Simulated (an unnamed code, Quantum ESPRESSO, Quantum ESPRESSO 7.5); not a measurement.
## blue phosphorene, 1 layer in an electric field

Aim: how blue phosphorene, 1 layer screens a field along its normal, and what the field does to its bands.

Calculated with Quantum ESPRESSO 7.5; plane-wave DFT, PBE, GBRV ultrasoft pseudopotentials (geometry and cross-check by the unnamed code with PAW datasets; geometry under PBE).

## Step 1: Starting point

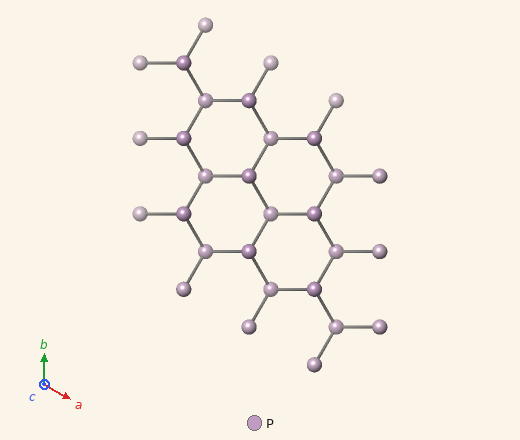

The starting structure, seen from above (phosphorus pink). 3×3×1 cells are drawn. Some periodic images of atoms are drawn too.

The cell holds 2 atoms: 2 P. Its edges and angles: a = 3.280 Å, b = 3.280 Å, c = 18.240 Å, α = 90.0°, β = 90.0°, γ = 120.0°. It derives from P. Vacuum lies along c.

## Step 2: Geometry from the unnamed code

A relaxation in the unnamed code fixes the structure of this slab for the runs on it.

input.yaml reads:

```yaml
crystal:
  lattice:
    - [3.28, 0.0, 0.0]
    - [-1.64, 2.8405633244, 0.0]
    - [0.0, 0.0, 18.24]
  atoms:
    - { symbol: P, position: [0.6666666667, 0.3333333333, 0.4660087719] }
    - { symbol: P, position: [0.3333333333, 0.6666666667, 0.5339912281] }
kpoints:
  mp_grid: { grid: [12, 12, 1] }
hamiltonian:
  xc: pbe
scf:
  occupations: { method: fermi_dirac, width: 0.05 }
  convergence: { dr2_threshold: 1.0e-08 }
efield:
  axis: 3
  dipole_correction: true
  ramp_position: 0.97
  ramp_width: 0.04
relax:
  f_tol: 0.01
  cell: { fix: [c, alpha, beta] }
output:
  write_potential: true
  write_density: true
  volumetric_format: npy
```

Launch:

```sh
> dft run input.yaml --threads 2 --pin off --max-ram 4096MiB --backend cpu --events-out ev --progress --plain --runs-dir out
```

Numbers of over 12 decimals in the logs are rounded to 6 here.

Log:

```text
Warning: relax.cell: scf.convergence.dr2_threshold = 1e-8 eV is looser than the 2e-10 eV advised for a relaxation that steers and ends on the stress (1e-10 eV for each atom of the cell: 2). What an SCF threshold leaves in a stress goes as its square root, and in the free energy as the threshold itself, and one threshold admits the most on a small cell: [figures from the program's tests cut] Set scf.convergence.dr2_threshold to 2e-10 eV or tighter. The threshold is an SCF's pass mark: one that does not reach it within its budget of iterations ends unconverged, or closes short of it on a stop that the run arms, and scf.convergence.dr2_threshold's page says what that costs each kind of run
Engine: dft, aarch64-unknown-linux-gnu
Pseudopotentials: kind: paw
Pseudopotential: P, paw, valence charge 5, recommended cutoff 420 eV (normal), P.paw
Functional definition: PBE
  parameter kappa = 0.804
  parameter beta = 0.066725
  exchange = pbe_x(kappa = kappa, mu = beta*pi^2/3)
  correlation = pbe_c(beta = beta)
Crystal: 2 atoms, lattice volume = 169.943 Å³
Basis set: ecut = 420 eV, 3373 PW (Γ), exchange–correlation on 48×48×250 points (8 copies of the dense FFT grid, shifted against one another)
Bands: 9, of which v1, the nominal top of the filled ones, is band 5 counted from 1 (4 counted from 0)
Symmetry: 6 space group operations
k-points: 19 of 144 (time reversal used)
Non-local potential: P, projectors of the file, l = 0: 2, l = 1: 2, l = 2: 2
PAW form: soft (Blöchl's): semilocal exchange-correlation on the pseudo side does not see the compensation charge
PAW one-centre angular grid: P, 110 points (default); XC on 64 Gauss nodes
Initial density: superposition of atomic densities (neutral atoms: chi_scale 0, normalization atom), corrected by the library's trained network
Initial wavefunctions: pseudopotential atomic-orbital guess
Functional: x = pbe(κ = 0.804, μ = 0.219515), c = pbe(β = 0.066725)
SCF iter   1: F=—  HF=-1511.324505 eV  |F-HF|=—  |Δ(HF+E_count)|=         —  Δρ=1.42e-3  dr2=3.65e-3  ethr=1.77e-3  p=-0.000 e·Å  D=-5.55e-5 V/Å  ΔV_dip=0.00 eV  dr2_dipole=1.54e-8  V_vac-E_F(+/−)=5.18/5.18 eV  ⟨swp⟩=8.9  Hψ=1844  notcnv=0
efield: sawtooth ramp at fractional position 0.9700 (set: `efield.ramp_position`, or a place that a band, a saddle search or an elastic batch's reference lends), width 0.0400; the density the first Hamiltonian is built on has a dipole p = -0.000 e·Å; the dipole correction subtracts the counter field D = -5.55e-5 V/Å, which shifts the + side's vacuum level by +0.00 eV against the − side's; the planar-averaged density in the ramp window peaks in size at 6.2e-6 e/Å³
preconditioner: auto → none  [insulator: Δε(μ)=1.877 eV  Ē_g=10.018 eV  σ=0.050 eV  W_gap=1.00  n_scr=8 (ndim 8)  ℏωp=9.0 eV  f_vac=0.687  D(μ)=0.00/eV (n_scr^D=0)  ε∞_Penn≈1.8]
SCF iter   2: F=—  HF=-1511.323567 eV  |F-HF|=—  |Δ(HF+E_count)|=   9.38e-4  Δρ=6.36e-4  dr2=6.36e-4  ethr=3.65e-5  p=0.000 e·Å  D=3.51e-5 V/Å  ΔV_dip=-0.00 eV  dr2_dipole=1.08e-7  V_vac-E_F(+/−)=5.18/5.18 eV  ⟨swp⟩=2.6  Hψ=467  notcnv=0
SCF iter   3: F=—  HF=-1511.323529 eV  |F-HF|=—  |Δ(HF+E_count)|=   3.81e-5  Δρ=1.36e-4  dr2=7.10e-5  ethr=6.36e-6  p=-0.000 e·Å  D=-5.05e-4 V/Å  ΔV_dip=0.01 eV  dr2_dipole=6.54e-6  V_vac-E_F(+/−)=5.19/5.18 eV  ⟨swp⟩=2.4  Hψ=309  notcnv=0
SCF iter   4: F=—  HF=-1511.323561 eV  |F-HF|=—  |Δ(HF+E_count)|=   3.20e-5  Δρ=1.47e-4  dr2=2.81e-4  ethr=7.10e-7  p=0.001 e·Å  D=1.52e-3 V/Å  ΔV_dip=-0.03 eV  dr2_dipole=5.66e-5  V_vac-E_F(+/−)=5.18/5.21 eV  ⟨swp⟩=2.9  Hψ=270  notcnv=0
SCF iter   5: F=—  HF=-1511.323520 eV  |F-HF|=—  |Δ(HF+E_count)|=   4.03e-5  Δρ=4.18e-5  dr2=8.17e-6  ethr=7.10e-7  p=-0.000 e·Å  D=-1.92e-4 V/Å  ΔV_dip=0.00 eV  dr2_dipole=9.11e-7  V_vac-E_F(+/−)=5.20/5.19 eV  ⟨swp⟩=2.2  Hψ=213  notcnv=0
SCF iter   6: F=—  HF=-1511.323493 eV  |F-HF|=—  |Δ(HF+E_count)|=   2.70e-5  Δρ=1.08e-5  dr2=1.19e-7  ethr=8.17e-8  p=-0.000 e·Å  D=-2.11e-5 V/Å  ΔV_dip=0.00 eV  dr2_dipole=8.14e-9  V_vac-E_F(+/−)=5.19/5.19 eV  ⟨swp⟩=2.2  Hψ=238  notcnv=0
SCF iter   7: F=-1511.323494 eV  HF=-1511.323494 eV  |F-HF|=8.63e-9  |Δ(HF+E_count)|=   3.00e-7  Δρ=2.24e-6  dr2=6.75e-9  ethr=1.00e-10  p=-0.000 e·Å  D=-2.65e-6 V/Å  ΔV_dip=0.00 eV  dr2_dipole=3.10e-10  V_vac-E_F(+/−)=5.19/5.19 eV  ⟨swp⟩=8.6  Hψ=1277  notcnv=0
SCF 1 converged in 7 iterations: F = -1511.323494 eV  dr2 = 6.75e-9
  greatest PAW one-centre occupation: 0.818 electrons in one spin orbital (limit 2), on the P atom at site 1 (counted from 0), in its partial waves of l = 0
relax step   1: F+E_penalty+E_count = -1511.32349366 eV  Δ(F+E_penalty+E_count) = +0.000e0 eV  max|allowed force component| = 2.644e-2 eV/Å  Δτ_max = 0.0000 Å  P = +0.024 GPa  Ω = 169.943 Å³  fix = [c, alpha, beta]  reactions: c +0.031 GPa  (7 SCF iters, accepted)
Crystal: 2 atoms, lattice volume = 169.897 Å³
Initial density: handed on by an earlier stage of this run
Initial wavefunctions: those handed on with the density
iter 1 solved again at ethr=8.88e-8 eV; its pass at ethr=3.10e-3 eV (dr2=8.88e-6 eV) is discarded
SCF iter   1: F=—  HF=-1511.323513 eV  |F-HF|=—  |Δ(HF+E_count)|=         —  Δρ=5.33e-5  dr2=8.31e-6  ethr=8.88e-8  p=-0.000 e·Å  D=-2.64e-6 V/Å  ΔV_dip=0.00 eV  dr2_dipole=3.09e-10  V_vac-E_F(+/−)=5.19/5.19 eV  ⟨swp⟩=3.4  Hψ=1654  notcnv=0
efield: sawtooth ramp at fractional position 0.9700 (set: `efield.ramp_position`, or a place that a band, a saddle search or an elastic batch's reference lends), width 0.0400; the density the first Hamiltonian is built on has a dipole p = -0.000 e·Å; the dipole correction subtracts the counter field D = -2.64e-6 V/Å, which shifts the + side's vacuum level by +0.00 eV against the − side's; the planar-averaged density in the ramp window peaks in size at 3.9e-8 e/Å³
preconditioner: auto → none  [insulator: Δε(μ)=1.929 eV  Ē_g=10.014 eV  σ=0.050 eV  W_gap=1.00  n_scr=8 (ndim 8)  ℏωp=9.0 eV  f_vac=0.683  D(μ)=0.00/eV (n_scr^D=0)  ε∞_Penn≈1.8]
SCF iter   2: F=—  HF=-1511.323512 eV  |F-HF|=—  |Δ(HF+E_count)|=   7.32e-7  Δρ=1.95e-5  dr2=4.46e-7  ethr=8.31e-8  p=0.000 e·Å  D=1.02e-5 V/Å  ΔV_dip=-0.00 eV  dr2_dipole=2.45e-9  V_vac-E_F(+/−)=5.19/5.19 eV  ⟨swp⟩=2.1  Hψ=238  notcnv=0
SCF iter   3: F=—  HF=-1511.323512 eV  |F-HF|=—  |Δ(HF+E_count)|=   6.91e-8  Δρ=7.59e-6  dr2=1.77e-7  ethr=4.46e-9  p=-0.000 e·Å  D=-3.31e-5 V/Å  ΔV_dip=0.00 eV  dr2_dipole=2.73e-8  V_vac-E_F(+/−)=5.19/5.19 eV  ⟨swp⟩=2.8  Hψ=268  notcnv=0
SCF iter   4: F=—  HF=-1511.323512 eV  |F-HF|=—  |Δ(HF+E_count)|=   1.26e-7  Δρ=8.64e-6  dr2=9.30e-7  ethr=1.77e-9  p=0.000 e·Å  D=8.71e-5 V/Å  ΔV_dip=-0.00 eV  dr2_dipole=1.87e-7  V_vac-E_F(+/−)=5.19/5.19 eV  ⟨swp⟩=2.5  Hψ=255  notcnv=0  recentre
SCF iter   5: F=-1511.323512 eV  HF=-1511.323512 eV  |F-HF|=2.80e-10  |Δ(HF+E_count)|=   1.44e-7  Δρ=1.75e-6  dr2=2.67e-9  ethr=1.00e-10  p=-0.000 e·Å  D=-1.07e-6 V/Å  ΔV_dip=0.00 eV  dr2_dipole=2.36e-11  V_vac-E_F(+/−)=5.19/5.19 eV  ⟨swp⟩=9.5  Hψ=1215  notcnv=0
SCF 2 converged in 5 iterations: F = -1511.323512 eV  dr2 = 2.67e-9
relax step   2: F+E_penalty+E_count = -1511.32351201 eV  Δ(F+E_penalty+E_count) = -1.835e-5 eV  max|allowed force component| = 3.193e-3 eV/Å  Δτ_max = 0.0010 Å  P = +0.010 GPa  Ω = 169.897 Å³  energy of the carried Pulay correction = +1.349e-6 eV  fix = [c, alpha, beta]  reactions: c -0.003 GPa  (5 SCF iters, accepted)
Initial wavefunctions: pseudopotential atomic-orbital guess (no wavefunctions were taken with the density)
iter 1 solved again at ethr=1.84e-6 eV; its pass at ethr=3.10e-3 eV (dr2=1.84e-4 eV) is discarded
SCF iter   1: F=—  HF=-1511.323535 eV  |F-HF|=—  |Δ(HF+E_count)|=         —  Δρ=1.95e-6  dr2=3.81e-9  ethr=1.84e-6  p=-0.000 e·Å  D=-1.07e-6 V/Å  ΔV_dip=0.00 eV  dr2_dipole=2.27e-11  V_vac-E_F(+/−)=5.19/5.19 eV  ⟨swp⟩=3.4  Hψ=2392  notcnv=0
efield: sawtooth ramp at fractional position 0.9700 (set: `efield.ramp_position`, or a place that a band, a saddle search or an elastic batch's reference lends), width 0.0400; the density the first Hamiltonian is built on has a dipole p = -0.000 e·Å; the dipole correction subtracts the counter field D = -1.07e-6 V/Å, which shifts the + side's vacuum level by +0.00 eV against the − side's; the planar-averaged density in the ramp window peaks in size at 4.1e-8 e/Å³
eigensolver tolerance schedule: the retry pair's looser diagonalisation over-reported the residual by 48192.41 of it (diagonalisation noise at an unbounded share of the residual, at the tolerance the schedule requests for it); recorded, not acted on — ethr = c·dr2/N_el stays at c = 1.0e-1
preconditioner: auto → none  [insulator: Δε(μ)=1.931 eV  Ē_g=10.014 eV  σ=0.050 eV  W_gap=1.00  n_scr=8 (ndim 8)  ℏωp=9.0 eV  f_vac=0.683  D(μ)=0.00/eV (n_scr^D=0)  ε∞_Penn≈1.8]
SCF iter   2: F=—  HF=-1511.323511 eV  |F-HF|=—  |Δ(HF+E_count)|=   2.34e-5  Δρ=9.38e-7  dr2=1.51e-9  ethr=3.81e-11  p=0.000 e·Å  D=2.41e-6 V/Å  ΔV_dip=-0.00 eV  dr2_dipole=1.54e-10  V_vac-E_F(+/−)=5.19/5.19 eV  ⟨swp⟩=16.0  Hψ=1788  notcnv=0
SCF iter   3: F=-1511.323511 eV  HF=-1511.323511 eV  |F-HF|=5.74e-9  |Δ(HF+E_count)|=  7.52e-10  Δρ=7.38e-7  dr2=5.18e-9  ethr=1.51e-11  p=-0.000 e·Å  D=-6.45e-6 V/Å  ΔV_dip=0.00 eV  dr2_dipole=1.03e-9  V_vac-E_F(+/−)=5.19/5.19 eV  ⟨swp⟩=7.0  Hψ=1027  notcnv=0
SCF 3 converged in 3 iterations: F = -1511.323511 eV  dr2 = 5.18e-9
relax step   3: F+E_penalty+E_count = -1511.32351130 eV  Δ(F+E_penalty+E_count) = +7.102e-7 eV  max|allowed force component| = 3.168e-3 eV/Å  Δτ_max = 0.0000 Å  P = +0.010 GPa  Ω = 169.897 Å³  fix = [c, alpha, beta]  reactions: c -0.004 GPa  stress off target by 1.70e-2 GPa on what of the cell is left free  SCF on the basis re-selected at this cell (its energy is not comparable with the rows above)  (3 SCF iters)
basis re-selected at this cell: Δ(F+E_penalty+E_count) = +7.102e-7 eV, ΔP = -0.000 GPa vs the last step (what re-selecting the basis moved, of the pressure what is left beyond the Pulay correction that the steps carried, after the strain that the cell walked since its last selection, with what the two solves' SCF thresholds leave and, on support functions, any second-order correction that the steps lacked; it is no m [...]
SCF converged after 3 iterations
Free energy (F): -1511.323511 eV
Harris-Foulkes:  -1511.323511 eV  (|F-HF|=5.74e-9)
Internal energy: -1511.323511 eV  (E = F + TS)
E sigma→0 (E₀):  -1511.323511 eV
Fermi energy:    -2.401594 eV
Dipole field:    D = 0.000040 V/Å  (p = 0.000038 e·Å, saw-weighted, corrected)
Work function:   Φ+ = 5.1912 eV   Φ− = 5.1920 eV
Levels:          The Fermi level and band energies are counted from a zero that moves with the ramp; work functions are not
--- Per-component energies (eV) ---
  E_band       = -85.748481
  E_kinetic    = 138.593915
  E_local      = -2185.982842  (includes V_loc(G=0)·N_el)
  E_nonlocal   = 67.939854
  E_hartree    = 1014.342438
  E_xc         = -121.806676
  E_vxc        = -119.917341  (∫ρ·V_xc dr)
  E_paw        = -1138.662612  (= ΣΔE_a)
  E_vpaw       = -15.066894  (= ΣTr[D̂ρ^β])
  E_aug_tail   = 0.000007  (compensation charges beyond the density's cutoff)
  E_efield     = 0.000000  (sawtooth field / dipole correction)
  E_vefield    = -0.000074  (∫n·V_field dr)
  E_ewald      = 714.252405
  E_smearing   = -0.000000  (= −TS)
  E_closure    = -0.000000  (closes the sum)
  Σ components = -1511.323511   (vs F -1511.323511, Δ=0.00e0)
--- Forces (eV/Å), atoms counted from 1 ---
  atom   1  P      0.00000000     0.00000000     0.00316437
  atom   2  P      0.00000000    -0.00000000    -0.00317250
  max |Σ_I F_I| component: 8.12e-6 eV/Å
--- Stress (GPa, compression-positive) ---
        0.016961      -0.000000       0.000000
       -0.000000       0.016961       0.000000
        0.000000       0.000000      -0.003631
  P = ⅓ Tr σ = 0.0101 GPa (0.101 kbar)
--- Band table (eV; the first three rows and the last of 19) ---
  k-point 0: bands = ["-17.4936", "-9.7737", "-3.7831", "-3.5037", "-3.5037", "0.3842", "0.5217", "0.5217", "1.9878"]
  k-point 1: bands = ["-17.3818", "-9.6995", "-4.3879", "-3.7514", "-3.7176", "0.2022", "0.8377", "1.2457", "2.1313"]
  k-point 2: bands = ["-17.0489", "-9.5231", "-5.9731", "-4.2868", "-3.5517", "-0.4664", "1.4747", "2.2277", "2.5303"]
  k-point 18: bands = ["-13.0169", "-13.0169", "-8.7196", "-5.1012", "-5.1012", "-1.2011", "2.1525", "2.1525", "4.9035"]
--- Relaxed structure (2 steps of the walk, 2 accepted, 1 SCFs on fresh bases) ---
  F+E_penalty+E_count = -1511.32351130 eV   max|allowed force component| = 3.168e-3 eV/Å   (the final SCF, on the basis selected at the relaxed cell)
  cell:  # Å, volume = 169.8973 Å³
    - [3.279560, 0.0, 0]
    - [-1.639780, 2.840182, 0]
    - [0, 0, 18.24]
  atoms:
    - { symbol: P, position: [0.666667, 0.333333, 0.465956] }
    - { symbol: P, position: [0.333333, 0.666667, 0.534044] }
```

Run time: 5.9 s. Hardware: 2 threads of Arm Neoverse V1, shared host; peak memory 0.39 GiB; 11 s of CPU time.

Little changed from the start: no atom moved by 0.005 Å and no cell edge by 0.1 %.

This step gave:

- free energy: -1511.3235 eV
- Fermi energy: -2.402 eV
- gap by band count: 1.931 eV
- symmetry operations: 6
- dipole along the normal: 3.79e-5 e·Å
- vacuum level at the upper face over a Fermi level inside the gap: 5.191 eV
- vacuum level at the lower face over a Fermi level inside the gap: 5.192 eV

(Part 1 of 5 ends here.)

[Logs are printed without paths, hosts, clocks, repeated set-up lines and the standing remarks that a program may print on its own settings, such as how far it seeks lower states.]

[Hosts, paths, dates, database ids (printed as entryN), source tags and the programs' standing remarks are cut or masked in the printed files.]

[Maps of the electrostatic potential energy from the unnamed code leave out the sawtooth potential of an applied field or a dipole correction, so their vacuum need not be flat; planar profiles and work functions include it.]
